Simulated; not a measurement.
# Li2O (Fm-3m): the host for defect calculations

Aim: the runs on the perfect crystal Li2O (Fm-3m) that a defect calculation needs first.

Main program and level: unnamed code; plane-wave PAW DFT, PBE; relaxation of the defect-free supercell from random displacements, a test of the host's stability.

### 1. Starting point

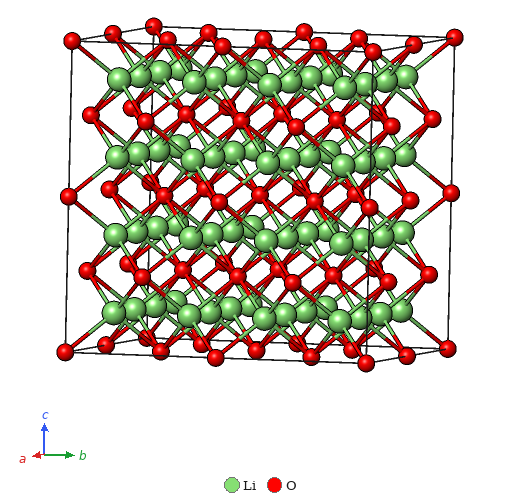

Start, viewed slightly off an axis; lithium green, oxygen red. Some periodic images of atoms are drawn too.

The cell holds 96 atoms: 64 Li and 32 O. Its edges and angles: a = 9.251 Å, b = 9.251 Å, c = 9.251 Å, α = 90.0°, β = 90.0°, γ = 90.0°.

### 2. Defect free supercell relaxed from displaced atoms

The input displaces the atoms at random before the relaxation, so that it can leave a symmetric saddle if there is one.

File pristine.rattled/input.yaml:

```yaml
crystal:
  lattice:
    - [9.2514686613, 0.0, 0.0]
    - [0.0, 9.2514686613, 0.0]
    - [0.0, 0.0, 9.2514686613]
  atoms:
    - { symbol: Li, position: [0.125, 0.125, 0.375] }
    - { symbol: Li, position: [0.125, 0.375, 0.125] }
    - { symbol: Li, position: [0.375, 0.125, 0.125] }
    - { symbol: Li, position: [0.375, 0.375, 0.375] }
    - { symbol: Li, position: [0.125, 0.125, 0.125] }
    - { symbol: Li, position: [0.125, 0.375, 0.375] }
    - { symbol: Li, position: [0.375, 0.125, 0.375] }
    - { symbol: Li, position: [0.375, 0.375, 0.125] }
    - { symbol: O, position: [0.0, 0.0, 0.0] }
    - { symbol: O, position: [0.0, 0.25, 0.25] }
    - { symbol: O, position: [0.25, 0.0, 0.25] }
    - { symbol: O, position: [0.25, 0.25, 0.0] }
    - { symbol: Li, position: [0.125, 0.125, 0.875] }
    - { symbol: Li, position: [0.125, 0.375, 0.625] }
    - { symbol: Li, position: [0.375, 0.125, 0.625] }
    - { symbol: Li, position: [0.375, 0.375, 0.875] }
    - { symbol: Li, position: [0.125, 0.125, 0.625] }
    - { symbol: Li, position: [0.125, 0.375, 0.875] }
    - { symbol: Li, position: [0.375, 0.125, 0.875] }
    - { symbol: Li, position: [0.375, 0.375, 0.625] }
    - { symbol: O, position: [0.0, 0.0, 0.5] }
    - { symbol: O, position: [0.0, 0.25, 0.75] }
    - { symbol: O, position: [0.25, 0.0, 0.75] }
    - { symbol: O, position: [0.25, 0.25, 0.5] }
    - { symbol: Li, position: [0.125, 0.625, 0.375] }
    - { symbol: Li, position: [0.125, 0.875, 0.125] }
    - { symbol: Li, position: [0.375, 0.625, 0.125] }
    - { symbol: Li, position: [0.375, 0.875, 0.375] }
    - { symbol: Li, position: [0.125, 0.625, 0.125] }
    - { symbol: Li, position: [0.125, 0.875, 0.375] }
[... 60 atom lines left out ...]
    - { symbol: Li, position: [0.875, 0.625, 0.875] }
    - { symbol: Li, position: [0.875, 0.875, 0.625] }
    - { symbol: O, position: [0.5, 0.5, 0.5] }
    - { symbol: O, position: [0.5, 0.75, 0.75] }
    - { symbol: O, position: [0.75, 0.5, 0.75] }
    - { symbol: O, position: [0.75, 0.75, 0.5] }
basis:
  ecutwfc: 420
  xc_grid: 2
hamiltonian:
  xc: pbe
kpoints:
  mp_grid: { grid: [1, 1, 1] }
scf:
  occupations: { method: fermi_dirac, width: 0.01 }
  max_iter: 80
output:
  forces: true
relax:
  f_tol: 0.01
  max_steps: 120
  random_displacement: { amplitude: 0.08, seed: 57 }
checkpoint:
  write: "../pristine.rattled.run"
  compress: false
  write_wavefunctions: false
  write_every: 100000
```

Command:

```
> dft run input.yaml --threads 4 --pin off --max-ram 7536MiB --backend cpu --events-out ev --progress --plain --runs-dir out
```

Numbers of over 12 decimals in the logs are rounded to 6 here.

The log of the run:

```text
[... repeated set-up lines and file paths are left out, and long positions are rounded to six places ...]
Engine: dft, aarch64-unknown-linux-gnu
Pseudopotentials: kind: paw
Pseudopotential: Li, paw, valence charge 3, recommended cutoff 420 eV (normal), Li.paw
Pseudopotential: O, paw, valence charge 6, recommended cutoff 420 eV (normal), O.paw
Functional definition: PBE
  parameter kappa = 0.804
  parameter beta = 0.066725
  exchange = pbe_x(kappa = kappa, mu = beta*pi^2/3)
  correlation = pbe_c(beta = beta)
Crystal: 96 atoms, lattice volume = 791.830 Å³
Basis set: ecut = 420 eV, 15515 PW (Γ), exchange–correlation on 128×128×128 points (8 copies of the dense FFT grid, shifted against one another)
Bands: 288, of which v1, the nominal top of the filled ones, is band 192 counted from 1 (191 counted from 0)
Symmetry: 1 space group operations
k-points: 1
Non-local potential: Li, projectors of the file, l = 0: 3, l = 1: 2, l = 2: 1
Non-local potential: O, projectors of the file, l = 0: 2, l = 1: 2, l = 2: 1
PAW form: soft (Blöchl's): semilocal exchange-correlation on the pseudo side does not see the compensation charge
PAW one-centre angular grid: Li, 110 points (default); XC on 64 Gauss nodes
PAW one-centre angular grid: O, 110 points (default); XC on 64 Gauss nodes
Initial density: superposition of atomic densities (neutral atoms: chi_scale 0, normalization atom), corrected by the library's trained network
Initial wavefunctions: pseudopotential atomic-orbital guess
Functional: x = pbe(κ = 0.804, μ = 0.219515), c = pbe(β = 0.066725)
SCF iter   1: F=—  HF=-31353.341473 eV  |F-HF|=—  |Δ(HF+E_count)|=         —  Δρ=7.09e-4  dr2=2.87e-3  ethr=1.77e-3  ⟨swp⟩=6.0  Hψ=1266  notcnv=0  defer=42
preconditioner: auto → Resta (q_TF=auto, 2.418 Å⁻¹)  ε∞=3.0  [insulator: Δε(μ)=4.679 eV  Ē_g=15.014 eV  σ=0.010 eV  W_gap=1.00  n_scr=178 (ndim 8)  ℏωp=21.1 eV  f_vac=0.000  D(μ)=0.00/eV (n_scr^D=0)  ε∞_Penn≈3.0]
SCF iter   2: F=—  HF=-31353.333230 eV  |F-HF|=—  |Δ(HF+E_count)|=   8.24e-3  Δρ=3.89e-4  dr2=1.07e-3  ethr=7.47e-7  ⟨swp⟩=2.0  Hψ=425  notcnv=0  defer=92
SCF iter   3: F=—  HF=-31353.335740 eV  |F-HF|=—  |Δ(HF+E_count)|=   2.51e-3  Δρ=1.63e-4  dr2=2.08e-4  ethr=2.80e-7  ⟨swp⟩=2.0  Hψ=323  notcnv=0  defer=92
SCF iter   4: F=—  HF=-31353.335747 eV  |F-HF|=—  |Δ(HF+E_count)|=   6.14e-6  Δρ=5.07e-5  dr2=2.61e-5  ethr=5.42e-8  ⟨swp⟩=2.0  Hψ=291  notcnv=0  defer=92
iter 5 did not close the SCF: its close was put off for the readings that it lacked (scf_convergence_deferred on its scf_iter line)
SCF iter   5: F=-31353.335743 eV  HF=-31353.335743 eV  |F-HF|=2.19e-7  |Δ(HF+E_count)|=   3.18e-6  Δρ=8.49e-6  dr2=1.06e-6  ethr=6.79e-9  ⟨swp⟩=2.0  Hψ=292  notcnv=0  defer=92
SCF iter   6: F=-31353.335743 eV  HF=-31353.335743 eV  |F-HF|=2.98e-8  |Δ(HF+E_count)|=   8.79e-8  Δρ=3.10e-6  dr2=7.30e-8  ethr=2.75e-10  ⟨swp⟩=2.0  Hψ=644  notcnv=0
SCF 1 converged in 6 iterations: F = -31353.335743 eV  dr2 = 7.30e-8
  greatest PAW one-centre occupation: 1.000 electrons in one spin orbital (limit 2), on the Li atom at site 18 (counted from 0), in its partial waves of l = 0
relax step   1: F+E_penalty+E_count = -31353.33574344 eV  Δ(F+E_penalty+E_count) = +0.000e0 eV  max|allowed force component| = 9.450e-1 eV/Å  Δτ_max = 0.0000 Å  (6 SCF iters, dr2 threshold 2.50e-6 eV, accepted)
[... the SCF cycles and remarks between the steps are left out from here to the last step ...]
relax step   2: F+E_penalty+E_count = -31354.66337435 eV  Δ(F+E_penalty+E_count) = -1.328e0 eV  max|allowed force component| = 6.160e-1 eV/Å  Δτ_max = 0.0644 Å  (6 SCF iters, dr2 threshold 5.58e-5 eV, accepted)
relax step   3: F+E_penalty+E_count = -31355.40117536 eV  Δ(F+E_penalty+E_count) = -7.378e-1 eV  max|allowed force component| = 1.008e-2 eV/Å  Δτ_max = 0.0803 Å  (6 SCF iters, dr2 threshold 2.37e-5 eV, accepted)
relax step   4: F+E_penalty+E_count = -31355.40117555 eV  Δ(F+E_penalty+E_count) = -1.915e-7 eV  max|allowed force component| = 1.007e-2 eV/Å  Δτ_max = 0.0000 Å  (6 SCF iters, accepted)
SCF iter   1: F=—  HF=-31355.401826 eV  |F-HF|=—  |Δ(HF+E_count)|=         —  Δρ=4.39e-4  dr2=6.17e-4  ethr=5.14e-6  ⟨swp⟩=4.0  Hψ=464  notcnv=0  defer=92
SCF iter   2: F=—  HF=-31355.402042 eV  |F-HF|=—  |Δ(HF+E_count)|=   2.16e-4  Δρ=2.39e-4  dr2=1.97e-4  ethr=1.61e-7  ⟨swp⟩=1.0  Hψ=332  notcnv=0  defer=92
SCF iter   3: F=—  HF=-31355.402180 eV  |F-HF|=—  |Δ(HF+E_count)|=   1.38e-4  Δρ=1.22e-5  dr2=9.24e-7  ethr=5.13e-8  ⟨swp⟩=2.0  Hψ=324  notcnv=0  defer=92
SCF iter   4: F=—  HF=-31355.402009 eV  |F-HF|=—  |Δ(HF+E_count)|=   1.72e-4  Δρ=3.89e-6  dr2=9.20e-8  ethr=2.60e-11  ⟨swp⟩=2.0  Hψ=738  notcnv=0
iter 5 did not close the SCF: its close was put off for the readings that it lacked (scf_convergence_deferred on its scf_iter line)
SCF iter   5: F=-31355.402009 eV  HF=-31355.402009 eV  |F-HF|=4.70e-9  |Δ(HF+E_count)|=   6.09e-8  Δρ=1.32e-6  dr2=9.03e-9  ethr=2.40e-11  ⟨swp⟩=2.0  Hψ=322  notcnv=0  defer=92
SCF iter   6: F=-31355.402009 eV  HF=-31355.402009 eV  |F-HF|=1.09e-10  |Δ(HF+E_count)|=  1.42e-10  Δρ=2.35e-7  dr2=4.72e-10  ethr=2.35e-12  ⟨swp⟩=1.0  Hψ=614  notcnv=0
SCF 5 converged in 6 iterations: F = -31355.402009 eV  dr2 = 4.72e-10
relax step   5: F+E_penalty+E_count = -31355.40200881 eV  Δ(F+E_penalty+E_count) = -8.333e-4 eV  max|allowed force component| = 6.526e-4 eV/Å  Δτ_max = 0.0075 Å  (6 SCF iters, accepted)
SCF converged after 6 iterations
Free energy (F): -31355.402009 eV
Harris-Foulkes:  -31355.402009 eV  (|F-HF|=1.09e-10)
Internal energy: -31355.402009 eV  (E = F + TS)
E sigma→0 (E₀):  -31355.402009 eV
Fermi energy:    5.401500 eV
--- Per-component energies (eV) ---
  E_band       = -5567.394034
  E_kinetic    = 7122.878112
  E_local      = -18211.541919  (includes V_loc(G=0)·N_el)
  E_nonlocal   = -579.038457
  E_hartree    = 6024.641992
  E_xc         = -3121.342037
  E_vxc        = -3994.504528  (∫ρ·V_xc dr)
  E_paw        = -6406.913095  (= ΣΔE_a)
  E_vpaw       = -1954.555916  (= ΣTr[D̂ρ^β])
  E_aug_tail   = 0.083656  (compensation charges beyond the density's cutoff)
  E_ewald      = -16184.170261
  E_smearing   = -0.000000  (= −TS)
  E_closure    = 0.000000  (closes the sum)
  Σ components = -31355.402009   (vs F -31355.402009, Δ=0.00e0)
--- Forces (eV/Å), atoms counted from 1 ---
  atom   1  Li    -0.00007834     0.00018527    -0.00030440
  atom   2  Li    -0.00003527    -0.00032097    -0.00033880
  atom   3  Li     0.00024232     0.00027407    -0.00053417
  atom   4  Li    -0.00025497    -0.00019909     0.00007424
  atom   5  Li     0.00014880    -0.00026333    -0.00027220
[...]
atom  13  Li     0.00005295    -0.00041941    -0.00034009
  atom  14  Li     0.00007042     0.00004606    -0.00023199
  atom  15  Li     0.00001435     0.00014031    -0.00041988
  atom  16  Li    -0.00013064    -0.00036492     0.00024260
  atom  17  Li    -0.00001017    -0.00008144    -0.00031800
  atom  18  Li    -0.00005109    -0.00044330    -0.00038740
  atom  19  Li     0.00019007    -0.00035921    -0.00042347
  atom  20  Li     0.00016809     0.00014073     0.00023934
  atom  21  O     -0.00015207     0.00002117    -0.00004099
  atom  22  O      0.00007776    -0.00014301    -0.00013919
  atom  23  O     -0.00004340    -0.00012936    -0.00007890
  atom  24  O      0.00002305     0.00002216    -0.00010285
  atom  25  Li     0.00051166     0.00017614     0.00011826
  atom  26  Li    -0.00003553    -0.00017482     0.00001326
  atom  27  Li    -0.00002950     0.00024274     0.00039021
  atom  28  Li    -0.00033869    -0.00000418     0.00002488
  atom  29  Li    -0.00017392    -0.00020282     0.00010251
  atom  30  Li    -0.00025538     0.00009680    -0.00001444
  atom  31  Li     0.00065259    -0.00002174     0.00034674
  atom  32  Li    -0.00000943     0.00016690     0.00000913
  atom  33  O      0.00009381    -0.00016300     0.00009960
  atom  34  O     -0.00000563    -0.00008572     0.00001787
  atom  35  O      0.00018853     0.00008415     0.00021524
  atom  36  O     -0.00004747     0.00003079     0.00009303
  atom  37  Li     0.00020513    -0.00059806     0.00003828
  atom  38  Li     0.00009216    -0.00011500     0.00014083
  atom  39  Li    -0.00034240    -0.00001066     0.00039592
  atom  40  Li    -0.00049949    -0.00027310    -0.00018133
[...]
atom  85  Li     0.00014954     0.00046763     0.00020490
  atom  86  Li     0.00009811     0.00017161     0.00008605
  atom  87  Li    -0.00039352     0.00027103    -0.00007051
  atom  88  Li    -0.00055184    -0.00004415     0.00007481
  atom  89  Li    -0.00042630     0.00012015     0.00015482
  atom  90  Li    -0.00057317     0.00028363     0.00010915
  atom  91  Li     0.00030181    -0.00003556    -0.00034651
  atom  92  Li     0.00016528     0.00026893    -0.00007088
  atom  93  O      0.00012616     0.00008203     0.00023243
  atom  94  O     -0.00009225    -0.00001184     0.00007279
  atom  95  O      0.00002677     0.00003677     0.00009990
  atom  96  O     -0.00001318     0.00016322     0.00003786
  max |Σ_I F_I| component: 2.44e-6 eV/Å
--- Relaxed structure (5 steps of the walk, 5 accepted, 0 SCFs on fresh bases) ---
  F+E_penalty+E_count = -31355.40200881 eV   max|allowed force component| = 6.526e-4 eV/Å
  atoms:
    - { symbol: Li, position: [0.124699, 0.124907, 0.375624] }
    - { symbol: Li, position: [0.124691, 0.374948, 0.125623] }
    - { symbol: Li, position: [0.374689, 0.124900, 0.125634] }
    - { symbol: Li, position: [0.374711, 0.374926, 0.375579] }
    - { symbol: Li, position: [0.124691, 0.124947, 0.125623] }
    - { symbol: Li, position: [0.124707, 0.374905, 0.375621] }
    - { symbol: Li, position: [0.374696, 0.124923, 0.375630] }
    - { symbol: Li, position: [0.374692, 0.374897, 0.125577] }
    - { symbol: O, position: [-0.000291, -6.340322706516333e-5, 0.000602] }
    - { symbol: O, position: [-0.000305, 0.249925, 0.250605] }
    - { symbol: O, position: [0.249704, -7.690373274268974e-5, 0.250609] }
    - { symbol: O, position: [0.249696, 0.249936, 0.000610] }
    - { symbol: Li, position: [0.124694, 0.124961, 0.875625] }
    - { symbol: Li, position: [0.124686, 0.374924, 0.625621] }
    - { symbol: Li, position: [0.374703, 0.124911, 0.625630] }
    - { symbol: Li, position: [0.374708, 0.374949, 0.875576] }
    - { symbol: Li, position: [0.124704, 0.124927, 0.625625] }
    - { symbol: Li, position: [0.124707, 0.374962, 0.875624] }
    - { symbol: Li, position: [0.374691, 0.124948, 0.875631] }
    - { symbol: Li, position: [0.374684, 0.374911, 0.625577] }
    - { symbol: O, position: [-0.000294, -8.394833131805032e-5, 0.500603] }
    - { symbol: O, position: [-0.000302, 0.249927, 0.750607] }
    - { symbol: O, position: [0.249708, -6.641340250633805e-5, 0.750607] }
    - { symbol: O, position: [0.249698, 0.249918, 0.500609] }
    - { symbol: Li, position: [0.124652, 0.624907, 0.375587] }
    - { symbol: Li, position: [0.124702, 0.874945, 0.125593] }
    - { symbol: Li, position: [0.374711, 0.624900, 0.125558] }
    - { symbol: Li, position: [0.374725, 0.874921, 0.375595] }
    - { symbol: Li, position: [0.124713, 0.624945, 0.125586] }
    - { symbol: Li, position: [0.124725, 0.874909, 0.375593] }
    - { symbol: Li, position: [0.374649, 0.624922, 0.375559] }
    - { symbol: Li, position: [0.374700, 0.874903, 0.125596] }
    - { symbol: O, position: [-0.000303, 0.499938, 0.000597] }
    - { symbol: O, position: [-0.000300, 0.749927, 0.250595] }
    - { symbol: O, position: [0.249690, 0.499919, 0.250586] }
    - { symbol: O, position: [0.249710, 0.749934, 0.000586] }
    - { symbol: Li, position: [0.124687, 0.624965, 0.875588] }
    - { symbol: Li, position: [0.124693, 0.874927, 0.625589] }
    - { symbol: Li, position: [0.374734, 0.624915, 0.625559] }
    - { symbol: Li, position: [0.374747, 0.874946, 0.875600] }
    - { symbol: Li, position: [0.124735, 0.624922, 0.625592] }
    - { symbol: Li, position: [0.124747, 0.874964, 0.875589] }
    - { symbol: Li, position: [0.374691, 0.624946, 0.875559] }
    - { symbol: Li, position: [0.374694, 0.874916, 0.625597] }
    - { symbol: O, position: [-0.000306, 0.499912, 0.500599] }
    - { symbol: O, position: [-0.000288, 0.749926, 0.750595] }
    - { symbol: O, position: [0.249704, 0.499933, 0.750589] }
    - { symbol: O, position: [0.249701, 0.749918, 0.500585] }
    - { symbol: Li, position: [0.624698, 0.124901, 0.375593] }
    - { symbol: Li, position: [0.624690, 0.374932, 0.125584] }
    - { symbol: Li, position: [0.874691, 0.124931, 0.125595] }
    - { symbol: Li, position: [0.874708, 0.374922, 0.375586] }
    - { symbol: Li, position: [0.624689, 0.124929, 0.125591] }
    - { symbol: Li, position: [0.624709, 0.374901, 0.375582] }
    - { symbol: Li, position: [0.874697, 0.124924, 0.375595] }
    - { symbol: Li, position: [0.874689, 0.374930, 0.125583] }
    - { symbol: O, position: [0.499704, -8.350796513085506e-5, 0.000598] }
    - { symbol: O, position: [0.499697, 0.249915, 0.250596] }
    - { symbol: O, position: [0.749702, -8.07287470341803e-5, 0.250591] }
    - { symbol: O, position: [0.749696, 0.249917, 0.000590] }
[...]
- { symbol: O, position: [0.499703, -9.082616177319246e-5, 0.500598] }
    - { symbol: O, position: [0.499697, 0.249912, 0.750595] }
    - { symbol: O, position: [0.749707, -9.441360539318913e-5, 0.750593] }
    - { symbol: O, position: [0.749698, 0.249907, 0.500592] }
[...]
- { symbol: Li, position: [0.624713, 0.624930, 0.125579] }
    - { symbol: Li, position: [0.624724, 0.874902, 0.375578] }
    - { symbol: Li, position: [0.874651, 0.624924, 0.375605] }
    - { symbol: Li, position: [0.874703, 0.874934, 0.125594] }
    - { symbol: O, position: [0.499701, 0.499916, 0.000578] }
    - { symbol: O, position: [0.499696, 0.749914, 0.250579] }
    - { symbol: O, position: [0.749691, 0.499921, 0.250589] }
    - { symbol: O, position: [0.749710, 0.749921, 0.000589] }
    - { symbol: Li, position: [0.624689, 0.624884, 0.875575] }
    - { symbol: Li, position: [0.624693, 0.874902, 0.625581] }
    - { symbol: Li, position: [0.874735, 0.624896, 0.625604] }
    - { symbol: Li, position: [0.874748, 0.874925, 0.875594] }
    - { symbol: Li, position: [0.624735, 0.624904, 0.625575] }
    - { symbol: Li, position: [0.624748, 0.874888, 0.875581] }
    - { symbol: Li, position: [0.874685, 0.624926, 0.875609] }
    - { symbol: Li, position: [0.874692, 0.874896, 0.625597] }
    - { symbol: O, position: [0.499694, 0.499910, 0.500576] }
    - { symbol: O, position: [0.499714, 0.749914, 0.750581] }
    - { symbol: O, position: [0.749701, 0.499908, 0.750586] }
    - { symbol: O, position: [0.749702, 0.749907, 0.500588] }
```

The job ended after 57 s (4 threads of Arm Neoverse N1, shared host; peak memory 0.94 GiB).

The steps of the relaxation:

| step | energy less that of the first step (eV) | largest force component (eV/Å) |
| --- | --- | --- |
| 1 | 0.0000 | 0.9450 |
| 2 | -1.3276 | 0.6160 |
| 3 | -2.0654 | 0.0101 |
| 4 | -2.0654 | 0.0101 |
| 5 | -2.0663 | 0.0007 |

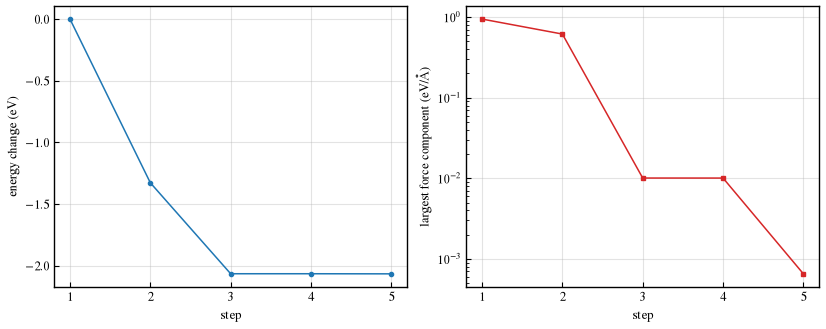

Energy and largest force along the relaxation.

The relaxation ends 22 meV an atom lower than the displaced start, with a largest force component of 6.5e-4 eV/Å.

### 3. Results

| Quantity | Value |
| --- | --- |
| symmetric supercell less the displaced and relaxed one | 0.000 eV |

In words: The energy fell by 2.066 eV from the randomly displaced start; the atoms end within 0.005 Å of the sites as typed, once the mean shift is taken out. The displaced cell ends within 0.01 eV of the symmetric one, so no lower structure shows in this supercell. All at zero temperature.

[Logs are printed without paths, hosts, clocks, repeated set-up lines and the standing remarks that a program may print on its own settings, such as how far it seeks lower states.]

[Hosts, paths, dates, database ids (printed as entryN), source tags and the programs' standing remarks are cut or masked in the printed files.]

[Runs of the host that timed out are not shown.]

[For some hosts the program warned that the k-mesh of the response run may be too coarse for force constants and the static dielectric constant; such warnings are not always shown.]
